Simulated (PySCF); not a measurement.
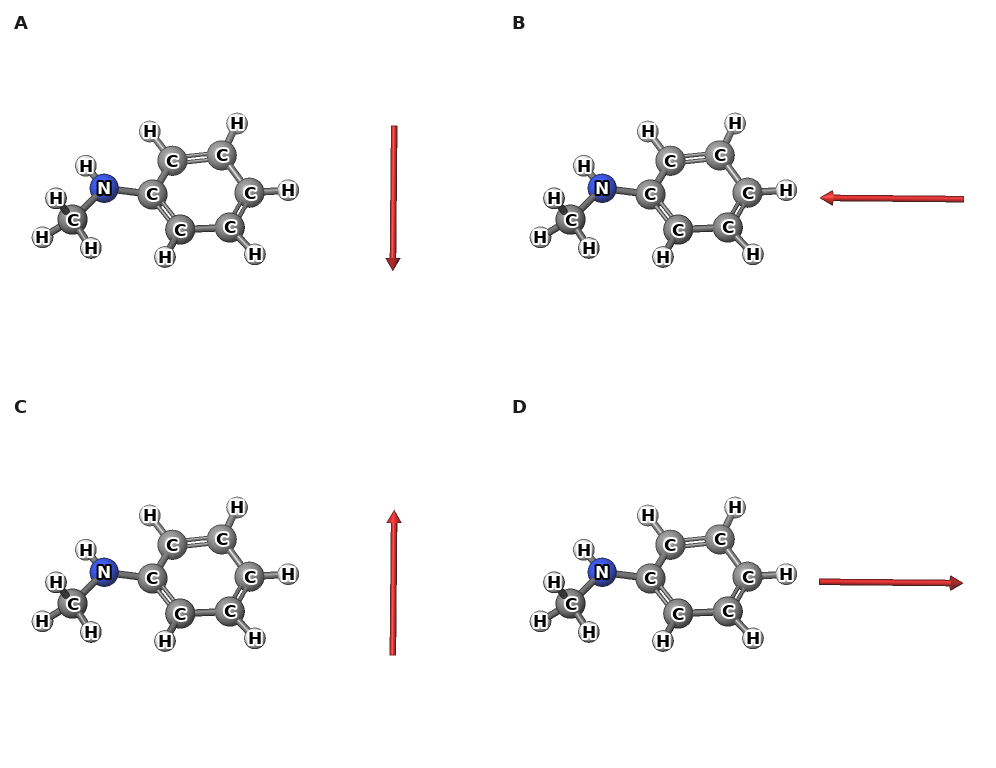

The same molecule four times, each with an arrow. Geometry: a frame of a GFN2-xTB molecular-dynamics simulation, not a minimum. Method: PBE0/pcSseg-1, gas phase (PySCF 2.14.0).

**Which arrow points along the dipole moment, from the negative to the positive end?**

B. The dipole moment is 1.82 D.

The PBE0/pcSseg-1 NMR shielding run behind this (17 atoms in its input) took 73 s (wall time) on one thread (processor not recorded).
